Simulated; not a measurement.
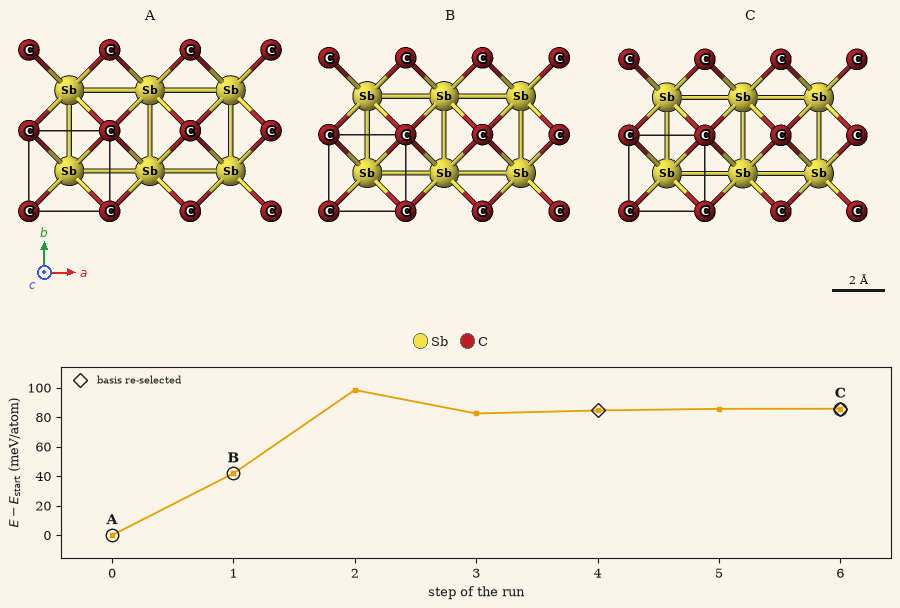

Frames of a relaxation of solid SbC (a generated structure, set up in Pm-3m), marked on the history of the run. Style: ball-and-stick. Shown: the cell of the calculation, repeated 3 × 2 × 1 with one cell outlined, along the c axis.

The run lets cell and atoms move.

Level of theory: Kohn-Sham DFT of a periodic cell, PBEsol, built-in PAW.

Input
```yaml
crystal:
  lattice:
    - [3.11468, 0.0, 0.0]
    - [0.0, 3.11468, 0.0]
    - [0.0, 0.0, 3.11468]
  atoms:
    - { symbol: Sb, position: [0.5, 0.5, 0.5] }
    - { symbol: C, position: [0.0, 0.0, 0.0] }
hamiltonian:
  xc: pbesol
  pseudopotentials: { kind: paw }
kpoints:
  mp_grid: { grid: [9, 9, 9] }
scf:
  occupations: { method: fermi_dirac, width: 0.05 }
output:
  forces: true
  stress: true
  eigenvalues: true
relax:
  f_tol: 0.01
  max_steps: 40
  cell: { stress_tol: 0.05, p_target: 20.0 }
```

Run as
```bash
dft run input.yaml --threads 2 --pin off --max-ram 5632MiB --backend cpu --events-out ev --progress --plain --runs-dir out
```

### Describe the path.

Over 4 accepted moves (6 points after the start) the energy rises by 85.8 meV per atom. With the target pressure of 20 GPa, the enthalpy E + pV changes by −226 meV per atom. All forces vanish by symmetry, so only the cell relaxes. Pressure: −5.10 GPa at the start and 20.00 GPa at the end. The SCF was repeated twice at an unchanged geometry on a basis and grid sized afresh for the cell, which shifted the energy by 2.0 meV per atom at most. The atoms keep their places relative to the cell (all moves are under 0.005 Å). The drawn cell changes as follows: a = b = c 3.115 → 2.933 Å (−5.8 %); the volume changes by −16.5 %. Near-neighbour distances that change, for instance: Sb–Sb 3.115 → 2.933 Å, C–Sb 2.697 → 2.540 Å. The space group stays Pm-3m (No. 221). From step 0 to 1: volume −13.9 %, energy +41.9 meV per atom. From step 1 to 6: volume −3.0 %, energy +43.9 meV per atom.

Time and hardware: the PBEsol cell relaxation behind this (2 atoms in its input) took 3.4 s of wall time on 2 threads of Arm Neoverse V2, with a peak memory of 0.29 GiB. The host was shared with other jobs. The program was a development build.
